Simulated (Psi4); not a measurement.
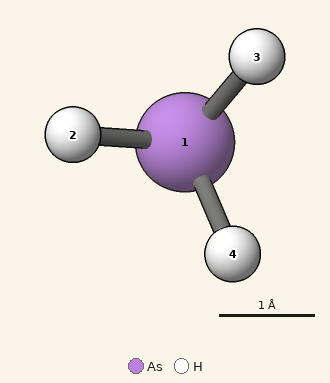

Fig. 1: The structure as given in the input (ball-and-stick view, seen on its broad side; atoms are numbered from 1 in the order of the input).

Property calculation, with input and output: AsH3

The run: property calculation of AsH3. Method and program: HF/def2-TZVPP, RHF (Psi4 1.11).

The geometry comes from this level: GFN2-xTB.

### Input (input.json)
```
{
  "schema_name": "qcschema_input",
  "schema_version": 1,
  "molecule": {
    "schema_name": "qcschema_molecule",
    "schema_version": 2,
    "symbols": ["As", "H", "H", "H"],
    "geometry": [-0.0082581, 0.01046908, 1.23960365, 2.29888963, -0.05612487, -0.39296855, -1.10129459, 2.0051506, -0.43905897, -1.18933693, -1.95951371, -0.40757613],
    "molecular_charge": 0,
    "molecular_multiplicity": 1,
    "fix_symmetry": "c1"
  },
  "driver": "energy",
  "model": {
    "method": "hf",
    "basis": "def2-TZVPP"
  },
  "keywords": {
    "scf_type": "pk",
    "scf_properties": ["WIBERG_LOWDIN_INDICES", "NO_OCCUPATIONS", "DIPOLE"]
  }
}
```

Launched with:
```bash
psi4 --qcschema input.json -n 1 --memory 1600MB
```

### Output
```
Psi4 1.11 release

   => Loading Basis Set <=

    Name: DEF2-TZVPP
    Role: ORBITAL
    Keyword: BASIS

         ---------------------------------------------------------
                                   SCF
                              RHF Reference
                        1 Threads,   1525 MiB Core
         ---------------------------------------------------------

  ==> Geometry <==

    Molecular point group: c1
    Full point group: C1

    Geometry (in Bohr), charge = 0, multiplicity = 1:

       Center              X                  Y                   Z               Mass
    ------------   -----------------  -----------------  -----------------  -----------------
         AS          -0.000427107062     0.000541702658     0.064112000610    74.921594570000
         H            2.306720622938    -0.066052247342    -1.568460199390     1.007825032230
         H           -1.093463597062     1.995223222658    -1.614550619390     1.007825032230
         H           -1.181505937062    -1.969441087342    -1.583067779390     1.007825032230

  Running in c1 symmetry.

  Rotational constants: A =      3.79597  B =      3.78518  C =      3.78198 [cm^-1]
  Rotational constants: A = 113800.44096  B = 113476.70672  C = 113380.87964 [MHz]
  Nuclear repulsion =   35.776758224529289

  Charge       = 0
  Multiplicity = 1
  Electrons    = 36
  Nalpha       = 18
  Nbeta        = 18

  ==> Algorithm <==

  SCF Algorithm Type is PK.
  DIIS enabled.
  MOM disabled.
  Fractional occupation disabled.
  Guess Type is SAD.
  Energy threshold   = 1.00e-06
  Density threshold  = 1.00e-06
  Integral threshold = 1.00e-12

  ==> Primary Basis <==

  Basis Set: DEF2-TZVPP
    Blend: DEF2-TZVPP
    Number of shells: 34
    Number of basis functions: 90
    Number of Cartesian functions: 100
    Spherical Harmonics?: true
    Max angular momentum: 3

  ==> Integral Setup <==

  Using in-core PK algorithm.
   Calculation information:
      Number of atoms:                   4
      Number of AO shells:              34
      Number of primitives:             63
      Number of atomic orbitals:       100
      Number of basis functions:        90

      Integral cutoff                 1.00e-12
      Number of threads:                 1

  Performing in-core PK
  Using 16773120 doubles for integral storage.
  We computed 177310 shell quartets total.
  Whereas there are 177310 unique shell quartets.

  ==> DiskJK: Disk-Based J/K Matrices <==

    J tasked:                  Yes
    K tasked:                  Yes
    wK tasked:                  No
    Memory [MiB]:             1144
    Schwarz Cutoff:          1E-12

  Minimum eigenvalue in the overlap matrix is 4.3903185844E-03.
  Reciprocal condition number of the overlap matrix is 8.5678898602E-04.
    Using symmetric orthogonalization.

  ==> Pre-Iterations <==

  SCF Guess: Superposition of Atomic Densities via on-the-fly atomic UHF (no occupation information).

   -------------------------
    Irrep   Nso     Nmo
   -------------------------
     A         90      90
   -------------------------
    Total      90      90
   -------------------------

  ==> Iterations <==

                        Total Energy        Delta E     RMS |[F,P]|

   @RHF iter SAD: -2232.17785006034774   -2.23218e+03   0.00000e+00
   @RHF iter   1: -2234.88389012403513   -2.70604e+00   2.67419e-02 DIIS/ADIIS
   @RHF iter   2: -2235.47651703262363   -5.92627e-01   2.06598e-02 DIIS/ADIIS
   @RHF iter   3: -2235.92529012778277   -4.48773e-01   1.35013e-03 DIIS/ADIIS
   @RHF iter   4: -2235.92890095020493   -3.61082e-03   2.28119e-04 DIIS/ADIIS
   @RHF iter   5: -2235.92926090361789   -3.59953e-04   4.95735e-05 DIIS
   @RHF iter   6: -2235.92929731530876   -3.64117e-05   1.05856e-05 DIIS
   @RHF iter   7: -2235.92929828365868   -9.68350e-07   1.18113e-06 DIIS
   @RHF iter   8: -2235.92929829760988   -1.39512e-08   1.85579e-07 DIIS
  Energy and wave function converged.

  ==> Post-Iterations <==

    Orbital Energies [Eh]
    ---------------------

    Doubly Occupied:

       1A   -432.567232     2A    -56.293268     3A    -50.138036
       4A    -50.138033     5A    -50.137296     6A     -8.015889
       7A     -5.870769     8A     -5.870766     9A     -5.867280
      10A     -2.104159    11A     -2.104152    12A     -2.099814
      13A     -2.099812    14A     -2.096761    15A     -0.837392
      16A     -0.493453    17A     -0.492802    18A     -0.387596

    Virtual:

      19A      0.137606    20A      0.142638    21A      0.142935
      22A      0.305076    23A      0.305266    24A      0.344698
      25A      0.344830    26A      0.344951    27A      0.423370
      28A      0.521313    29A      0.521355    30A      0.556992
      31A      0.660521    32A      0.661373    33A      0.693101
      34A      0.918141    35A      0.923471    36A      0.924824
      37A      1.120471    38A      1.121613    39A      1.170390
      40A      1.213437    41A      1.213557    42A      1.272742
      43A      1.272814    44A      1.294629    45A      1.431838
      46A      1.465325    47A      1.610477    48A      1.611200
      49A      1.641447    50A      1.760722    51A      1.762090
      52A      1.868614    53A      1.938875    54A      1.940404
      55A      2.639166    56A      2.750902    57A      2.751650
      58A      3.024613    59A      3.025395    60A      3.083382
      61A      3.391816    62A      3.392306    63A      3.425454
      64A      3.425730    65A      3.428412    66A      3.487869
      67A      3.488954    68A      3.489441    69A      3.687565
      70A      3.721816    71A      3.722263    72A      3.787960
      73A      3.819330    74A      3.820072    75A      4.006715
      76A      4.097738    77A      4.097903    78A      4.171175
      79A      4.201474    80A      4.254696    81A      4.255904
      82A      4.551292    83A      4.552532    84A      4.597534
      85A      4.663776    86A      4.685338    87A      4.686902
      88A      5.146571    89A      5.147194    90A      7.429706

    Final Occupation by Irrep:
              A
    DOCC [    18 ]
    NA   [    18 ]
    NB   [    18 ]

  @RHF Final Energy: -2235.92929829760988

   => Energetics <=

    Nuclear Repulsion Energy =             35.7767582245292886
    One-Electron Energy =               -3188.1832039587861800
    Two-Electron Energy =                 916.4771474366471011
    Total Energy =                      -2235.9292982976098756

Computation Completed

Properties will be evaluated at   0.000000,   0.000000,   0.000000 [a0]

Properties computed using the SCF density matrix

 Multipole Moments:

 ------------------------------------------------------------------------------------
     Multipole            Electronic (a.u.)      Nuclear  (a.u.)        Total (a.u.)
 ------------------------------------------------------------------------------------

 L = 1.  Multiply by 2.5417464519 to convert [e a0] to [Debye]
 Dipole X            :         -0.0159185            0.0176566            0.0017380
 Dipole Y            :          0.0214707           -0.0223939           -0.0009232
 Dipole Z            :          2.5293633           -2.6503826           -0.1210193
 Magnitude           :                                                    0.1210353

 ------------------------------------------------------------------------------------

  Wiberg Bond Indices using Orthogonal Lowdin Orbitals:

  Irrep: 1 Size: 4 x 4

                 1                   2                   3                   4

    1     0.00000000000000     1.09045824511513     1.09030619167444     1.09035340854819
    2     1.09045824511513     0.00000000000000     0.06187885070752     0.06202447442999
    3     1.09030619167444     0.06187885070752     0.00000000000000     0.06243732965784
    4     1.09035340854819     0.06202447442999     0.06243732965784     0.00000000000000

  Atomic Valences:

 #  #
 Irrep: 1
      1:    3.271117845337770
      2:    1.214361570252642
      3:    1.214622372039806
      4:    1.214815212636025

  Natural Orbital Occupations:

  Total Occupations:
  HONO-2 :   16  A    2.000
  HONO-1 :   17  A    2.000
  HONO-0 :   18  A    2.000
  LUNO+0 :   19  A    0.000
  LUNO+1 :   20  A    0.000
  LUNO+2 :   21  A    0.000
  LUNO+3 :   22  A    0.000

	total time  =          2 seconds =       0.03 minutes

    Psi4 run time: 0:00:01.30
```

### File result.json
```
{
 "driver": "energy",
 "model": {
  "method": "hf",
  "basis": "def2-TZVPP"
 },
 "success": true,
 "return_result": -2235.92929829761,
 "properties": {
  "calcinfo_nbasis": 90,
  "calcinfo_nmo": 90,
  "calcinfo_nalpha": 18,
  "calcinfo_nbeta": 18,
  "calcinfo_natom": 4,
  "nuclear_repulsion_energy": 35.77675822452929,
  "return_energy": -2235.92929829761,
  "scf_one_electron_energy": -3188.183203958786,
  "scf_two_electron_energy": 916.4771474366471,
  "scf_dipole_moment": [0.0017380303750527265, -0.0009232231655938866, -0.12101930455525256],
  "scf_total_energy": -2235.92929829761,
  "scf_iterations": 8
 }
}
```

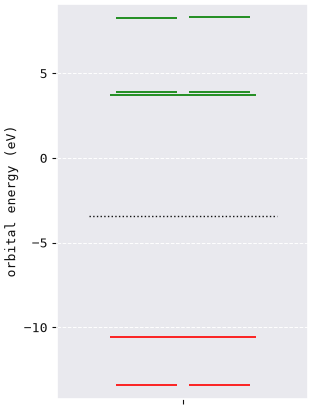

Fig. 2: Orbital energies near the frontier; the dotted line parts filled from empty levels, and levels within 0.02 eV of each other stand side by side. Highest filled −10.55 eV, lowest empty 3.74 eV, 14.29 eV apart.

### Results in brief

- outcome: converged
- total energy: −2235.929298 hartree
- basis functions: 90
- HOMO: −10.55 eV
- LUMO: 3.74 eV
- dipole moment: 0.31 D
- hardware: 1 thread of Intel Xeon (Granite Rapids), 16 GiB of memory available, shared host
- wall time: 2 s
- peak memory: 0.35 GiB
